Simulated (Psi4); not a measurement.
**C2H4Cl (SMILES [CH2]CCl) at UTPSS/cc-pVQZ-DK (sfX2C, density fitting, sweep point 3)**

Aim: the vertical doublet–quartet gap of C2H4Cl at UTPSS/cc-pVQZ-DK (sfX2C, density fitting, sweep point 3), from 2 runs. Input form: a Python script.

The calculation is run with Psi4 1.11.

## Step 1: The molecule

C2H4Cl has 7 atoms, charge 0, and is taken as a doublet. As SMILES, `[CH2]CCl`. Geometry: relaxed at GFN2-xTB.

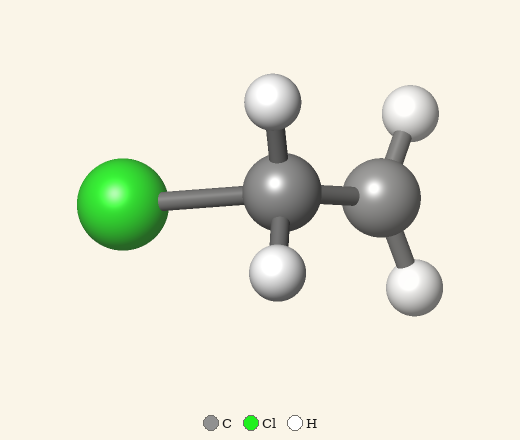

The structure, seen from a chosen angle (carbon grey, chlorine green, hydrogen white).

## Step 2: A single-point energy at UTPSS/cc-pVQZ-DK (sfX2C, density fitting, sweep point 3)

Input file calc.py:

```python
import psi4

psi4.set_memory('1600 MB')
psi4.set_num_threads(1)
psi4.core.set_output_file('output.dat', False)

m = psi4.geometry("""
0 2
C     -1.26114652     0.65169095    -0.91519436
C      0.98517092     0.08828800     0.45958139
Cl     0.71063151    -3.27308124     1.75281547
H     -1.45849062     0.06542232    -2.84823301
H     -2.91938120     1.31617535     0.04858486
H      1.25105539     1.18105993     2.17537713
H      2.69216053    -0.02953642    -0.67295037
units bohr
symmetry c1
""")

psi4.set_options({
    'reference': 'uks',
    'puream': True,
    'scf_type': 'df',
    'dft_radial_points': 99,
    'dft_spherical_points': 590,
    'maxiter': 150,
    'relativistic': 'x2c',
})

e, wfn = psi4.energy("tpss/cc-pVQZ-DK", return_wfn=True)
print('E =', round(e, 9))
for k, v in sorted(psi4.core.scalar_variables().items()):
    print(f'{k:45s} {v:18.10f}')
```

Launch:

```sh
$ python calc.py
```

output.dat (excerpt; [...] marks lines left out):

```text
[...]
  Running in c1 symmetry.
[...]
  Nuclear repulsion =   93.595827944789178
[...]
  Multiplicity = 2
[...]
  Nalpha       = 17
  Nbeta        = 16
[...]
    WARNING: The X2C and Dirac Hamiltonians have substatially different eigenvalues!
[... 22 lines left out ...]
[...]
   @DF-UKS iter   2:  -536.96686305509104    2.59505e+00   7.29982e-03 ADIIS/DIIS
[...]
   @DF-UKS iter  10:  -540.30132075582821   -2.02568e-07   9.17295e-07 DIIS
[...]
   @S^2 Observed:                7.565027095E-01
[...]
  @DF-UKS Final Energy:  -540.30132075582821
   => Energetics <=
    Nuclear Repulsion Energy =             93.5958279447891783
    One-Electron Energy =                -928.0202840465201461
    Two-Electron Energy =                 334.8809164019588707
    DFT Exchange-Correlation Energy =     -40.7577810560561886
    Empirical Dispersion Energy =           0.0000000000000000
    VV10 Nonlocal Energy =                  0.0000000000000000
    Total Energy =                       -540.3013207558282147
[...]
 Multipole Moments:
 ------------------------------------------------------------------------------------
     Multipole            Electronic (a.u.)      Nuclear  (a.u.)        Total (a.u.)
 ------------------------------------------------------------------------------------
 L = 1.  Multiply by 2.5417464519 to convert [e a0] to [Debye]
 Dipole X            :          1.0249670           -1.0622350           -0.0372679
 Dipole Y            :         -4.4937150            5.2950190            0.8013040
 Dipole Z            :          2.4309347           -2.7906526           -0.3597179
 Magnitude           :                                                    0.8791325
[...]
```

On the terminal:

```text
E = -540.301320756
CURRENT ENERGY                                   -540.3013207558
CURRENT REFERENCE ENERGY                         -540.3013207558
DD SOLVATION ENERGY                                 0.0000000000
DFT FUNCTIONAL TOTAL ENERGY                      -540.3013207558
DFT TOTAL ENERGY                                 -540.3013207558
DFT VV10 ENERGY                                     0.0000000000
DFT XC ENERGY                                     -40.7577810561
GRID ELECTRONS ALPHA                               16.9999996722
GRID ELECTRONS BETA                                15.9999997726
GRID ELECTRONS TOTAL                               32.9999994448
NUCLEAR REPULSION ENERGY                           93.5958279448
ONE-ELECTRON ENERGY                              -928.0202840465
PCM POLARIZATION ENERGY                             0.0000000000
PE ENERGY                                           0.0000000000
SCF ITERATION ENERGY                             -540.3013207558
SCF ITERATIONS                                     10.0000000000
SCF TOTAL ENERGY                                 -540.3013207558
TWO-ELECTRON ENERGY                               334.8809164020
XC GRID RADIAL POINTS                              99.0000000000
XC GRID SPHERICAL POINTS                          590.0000000000
XC GRID TOTAL POINTS                           387652.0000000000
```

It took 5.1 min on 1 thread of AMD EPYC 7B13 (Zen 3), shared host; peak memory 1.4 GiB.

## Step 3: The quartet, same level

Edit calc.py of step 2 so:

```diff
@@ -2,8 +2,8 @@
 
-psi4.set_memory('1600 MB')
+psi4.set_memory(1600000000)
 psi4.set_num_threads(1)
-psi4.core.set_output_file('output.dat', False)
+psi4.core.set_output_file('psi4.out', False)
 
 m = psi4.geometry("""
-0 2
+0 4
 C     -1.26114652     0.65169095    -0.91519436
@@ -29,5 +29,3 @@
 
-e, wfn = psi4.energy("tpss/cc-pVQZ-DK", return_wfn=True)
-print('E =', round(e, 9))
-for k, v in sorted(psi4.core.scalar_variables().items()):
-    print(f'{k:45s} {v:18.10f}')
+E = psi4.energy('tpss/cc-pVQZ-DK', molecule=m)
+print(f'total energy {E:.8f} hartree = {E * 27.211386:.5f} eV')
```

Launch:

```sh
$ python calc.py
```

psi4.out (excerpt; [...] marks lines left out):

```text
[...]
  Running in c1 symmetry.
[...]
  Nuclear repulsion =   93.595827944789178
[...]
  Multiplicity = 4
[...]
  Nalpha       = 18
  Nbeta        = 15
[...]
   @DF-UKS iter   1:  -539.03300455361011    7.52358e-01   4.50672e-03 DIIS/ADIIS
[...]
   @DF-UKS iter  11:  -540.06861127536149   -3.33011e-07   4.44392e-07 DIIS
[...]
   @S^2 Observed:                3.758477598E+00
[...]
  @DF-UKS Final Energy:  -540.06861127536149
   => Energetics <=
    Nuclear Repulsion Energy =             93.5958279447891783
    One-Electron Energy =                -927.1121002462537035
    Two-Electron Energy =                 334.2073707707213543
    DFT Exchange-Correlation Energy =     -40.7597097446183980
    Empirical Dispersion Energy =           0.0000000000000000
    VV10 Nonlocal Energy =                  0.0000000000000000
    Total Energy =                       -540.0686112753614907
[...]
 Multipole Moments:
 ------------------------------------------------------------------------------------
     Multipole            Electronic (a.u.)      Nuclear  (a.u.)        Total (a.u.)
 ------------------------------------------------------------------------------------
 L = 1.  Multiply by 2.5417464519 to convert [e a0] to [Debye]
 Dipole X            :          1.0765169           -1.0622350            0.0142820
 Dipole Y            :         -5.1775356            5.2950190            0.1174834
 Dipole Z            :          2.7487307           -2.7906526           -0.0419219
 Magnitude           :                                                    0.1255539
[...]
```

On the terminal:

```text
total energy -540.06861128 hartree = -14696.01545 eV
```

Run time: 5.4 min. Hardware: 1 thread of AMD EPYC 7B13 (Zen 3), shared host; peak memory 1.4 GiB.

## Step 4: Results

At UTPSS/cc-pVQZ-DK (sfX2C, density fitting, sweep point 3):

| quantity | value |
| --- | --- |
| doublet: total energy | -540.30132 Eh |
| doublet: dipole moment | 2.23 D |
| doublet: HOMO energy (highest over α and β) | -5.71 eV |
| doublet: LUMO energy (lowest over α and β) | -3.53 eV |
| doublet: ⟨S²⟩ | 0.757 |
| quartet: total energy | -540.06861 Eh |
| quartet: dipole moment | 0.32 D |
| quartet: HOMO energy (highest over α and β) | -1.24 eV |
| quartet: ⟨S²⟩ | 3.758 |
| vertical energy of the quartet above the doublet | 6.332 eV |

What this shows: At this shape the quartet lies 6.33 eV (611 kJ/mol) above the doublet.
